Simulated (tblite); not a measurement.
**Frequency calculation of C$_{3}$H$_{9}$BOSi**

C$_{3}$H$_{9}$BOSi, computed with GFN2-xTB harmonic vibrations, gas phase (tblite 0.8.0).

It belongs to a series of runs on one base structure; here: H on B replaced by ethynyl.

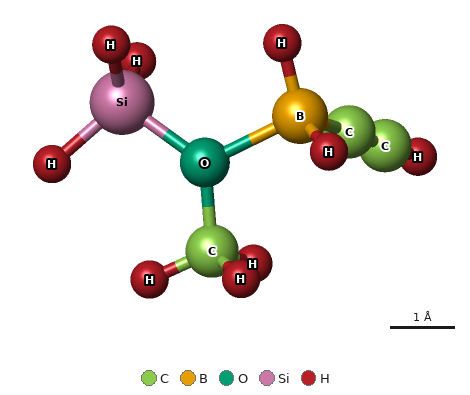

Fig. 1: The input geometry (ball-and-stick view, seen at a tilt).

Input:
```
{"job": {"kind": "ir", "xc": "GFN2-xTB", "basis": "xTB"}, "charge": 0, "multiplicity": 1}
C      2.708441     0.533388    -0.739561
C      1.890285    -0.160430    -0.196871
B      0.799996    -1.019382     0.480298
O     -0.644129    -0.239009     0.132047
C     -0.903606    -0.198436    -1.250436
Si    -1.324936     0.738677     1.284298
H      3.445504     1.125509    -1.203043
H      0.845923    -0.992520     1.668945
H      0.663805    -2.102646     0.007900
H     -1.833817     0.333168    -1.451017
H     -0.979070    -1.222456    -1.620050
H     -0.076244     0.297574    -1.762883
H     -2.548620     1.218970     0.634664
H     -0.432317     1.849633     1.598110
H     -1.615631    -0.154050     2.395688
```

The first line tells a small driver script what to run in tblite; the rest is the geometry in Å.

Launch command:
```bash
OMP_NUM_THREADS=1 python <driver script> task.json out
```

What the program printed:
```
mode    cm-1     km/mol
  1      37.9      1.10
  2      83.1      3.14
  3     110.4      3.09
  4     139.2      0.54
  5     204.9      0.77
  6     235.6      4.98
  7     262.8      0.19
  8     300.6     13.19
  9     383.8     20.59
 10     459.2     37.28
 11     582.7     38.87
 12     607.1     39.56
 13     640.1      9.36
 14     683.5     24.36
 15     707.8    217.06
 16     753.4    247.78
 17     774.9    218.08
 18     813.5    336.01
 19     827.8     14.76
 20     863.4      0.20
 21     921.7      2.55
 22    1045.3    200.11
 23    1089.4    103.68
 24    1127.7      2.52
 25    1170.3     50.19
 26    1205.5     71.51
 27    1410.5      5.19
 28    1456.4      2.20
 29    1485.3     10.31
 30    2224.1      1.87
 31    2243.1    307.39
 32    2304.3    194.85
 33    2342.8    173.68
 34    2456.6    256.41
 35    2466.0    200.12
 36    2977.3      9.20
 37    2996.8     17.53
 38    3000.2     27.74
 39    3342.9     14.60
```

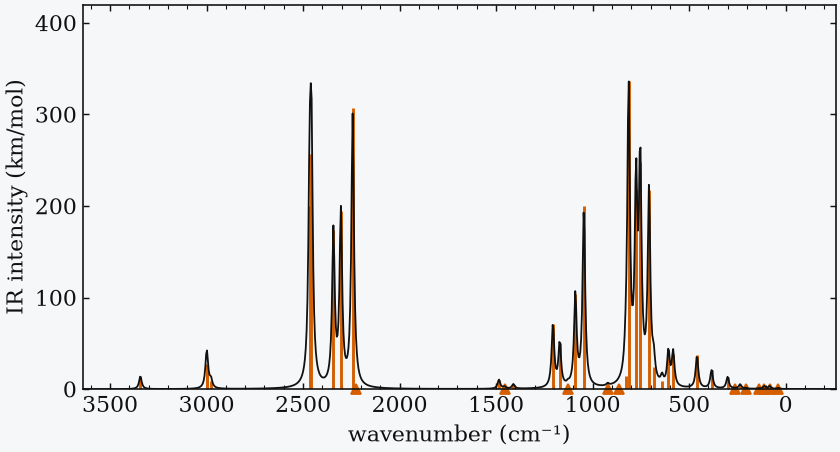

Fig. 2: Harmonic infrared spectrum, unscaled: sticks (degenerate modes added up, dark ones marked on the axis) with a Lorentzian envelope of 16 cm⁻¹ full width, scaled to the tallest stick. 39 modes from 38 to 3343 cm⁻¹, none imaginary. The strongest line is at 814 cm⁻¹ (336 km/mol).

Results in brief:

| quantity | value |
| --- | --- |
| outcome | converged |
| total energy | −490.1162 eV |
| zero-point energy | 66.8150 kcal/mol |
| hardware | 1 CPU thread, shared host |
| wall time | 1.1 s |
| peak memory | 0.18 GiB |

Hardware: one thread of Intel Xeon at 2.5 GHz. The machine was shared with other jobs.
